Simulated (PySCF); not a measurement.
**C$_{3}$H$_{9}$P: core-level calculation**

C$_{3}$H$_{9}$P, SMILES CP(C)C, computed with delta-SCF UKS HF, pcX-2 on the ionised atom, pcseg-1 elsewhere, spin-free X2C (PySCF 2.14.0).

Figures and captions count atoms from 1; the log counts them from 0 in places.

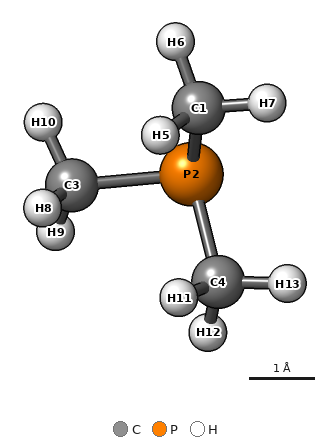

*The input geometry (ball-and-stick view, seen at a tilt; atoms are numbered from 1 in the order of the input).*

**The input**
```
{"job": {"kind": "xps", "xc": "HF"}, "charge": 0, "multiplicity": 1}
C     -0.499588     1.517616     0.390643
P     -0.154472    -0.202891     0.977565
C      1.562850    -0.404516     0.319193
C     -1.083344    -1.149296    -0.312971
H     -0.274182     1.653188    -0.680411
H      0.102217     2.232150     0.972870
H     -1.559574     1.758766     0.563388
H      1.639699    -0.146381    -0.750318
H      1.888698    -1.446941     0.456943
H      2.252526     0.236376     0.889484
H     -0.823343    -0.834445    -1.337658
H     -0.869789    -2.223828    -0.206891
H     -2.164787    -1.009455    -0.162637
```

The first line tells a small driver script what to run in PySCF; the rest is the geometry in Å.

Launched with:
```bash
OMP_NUM_THREADS=1 python <driver script> task.json out
```

**Log**
```
ground state, core basis on atom 0 (C), 136 functions
  cycle   1  E = -460.29055569  |g| = 3.06e-01
  cycle   2  E = -460.32836928  |g| = 9.76e-02
  cycle   3  E = -460.33179349  |g| = 3.71e-02
  cycle   4  E = -460.33226905  |g| = 4.34e-03
  cycle   5  E = -460.33228405  |g| = 9.79e-04
  cycle   6  E = -460.33228475  |g| = 3.16e-04
  E(ground) = -460.33228475 Eh
hole in C 1s of atom 0
  cycle   1  E = -449.10432508  |g| = 1.49e+00
  cycle   2  E = -449.45109030  |g| = 7.94e-01
  cycle   3  E = -449.66195090  |g| = 1.05e-01
  cycle   4  E = -449.66692707  |g| = 2.20e-02
  cycle   5  E = -449.66755702  |g| = 1.41e-02
  cycle   6  E = -449.66796842  |g| = 7.37e-03
  cycle   7  E = -449.66811686  |g| = 2.46e-03
  cycle   8  E = -449.66813461  |g| = 8.95e-04
  cycle   9  E = -449.66813720  |g| = 5.36e-04
  cycle  10  E = -449.66813854  |g| = 3.21e-04
  E(ion) = -449.66813854 Eh   <S^2> = 0.7906   hole on atom = 1.000   binding energy = 290.186 eV
ground state, core basis on atom 1 (P), 147 functions
  cycle   1  E = -460.43430546  |g| = 8.57e-02
  cycle   2  E = -460.43454033  |g| = 9.38e-03
  cycle   3  E = -460.43455601  |g| = 2.92e-03
  cycle   4  E = -460.43455857  |g| = 8.98e-04
  cycle   5  E = -460.43455907  |g| = 2.62e-04
  E(ground) = -460.43455907 Eh
hole in P 1s of atom 1
  cycle   1  E = -380.28625134  |g| = 4.68e+00
  cycle   2  E = -381.25796354  |g| = 1.10e+00
  cycle   3  E = -381.40045282  |g| = 1.36e-01
  cycle   4  E = -381.40739733  |g| = 3.14e-02
  cycle   5  E = -381.40788795  |g| = 5.90e-03
  cycle   6  E = -381.40793921  |g| = 3.08e-03
  cycle   7  E = -381.40795552  |g| = 1.83e-03
  cycle   8  E = -381.40796608  |g| = 8.66e-04
  cycle   9  E = -381.40796888  |g| = 2.36e-04
  E(ion) = -381.40796888 Eh   <S^2> = 0.7553   hole on atom = 1.000   binding energy = 2150.423 eV
hole in P 2p of atom 1
  cycle   1  E = -455.07304958  |g| = 1.35e+00
  cycle   2  E = -455.38924992  |g| = 5.07e-01
  cycle   3  E = -455.44965427  |g| = 4.19e-02
  cycle   4  E = -455.45077591  |g| = 1.57e-02
  cycle   5  E = -455.45097521  |g| = 5.44e-03
  cycle   6  E = -455.45102712  |g| = 2.95e-03
  cycle   7  E = -455.45104481  |g| = 1.66e-03
  cycle   8  E = -455.45105352  |g| = 7.12e-04
  cycle   9  E = -455.45105519  |g| = 1.93e-04
  E(ion) = -455.45105519 Eh   <S^2> = 0.7601   hole on atom = 1.002   binding energy = 135.608 eV
  2p3/2 = 135.341 eV   2p1/2 = 136.193 eV
```

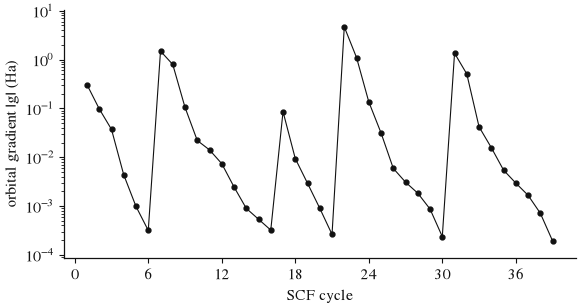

*Convergence of the self-consistent field: orbital gradient |g| against the SCF cycle.*

All cycles printed in the log are drawn one after another.

**Key numbers**

```json
{"quantity": "outcome", "value": "converged"}
{"quantity": "hardware", "value": "1 CPU thread, shared host"}
{"quantity": "wall time", "value": "14 s"}
{"quantity": "peak memory", "value": "0.45 GiB"}
```

Hardware: one thread of Arm Neoverse N1. The machine was shared with other jobs.
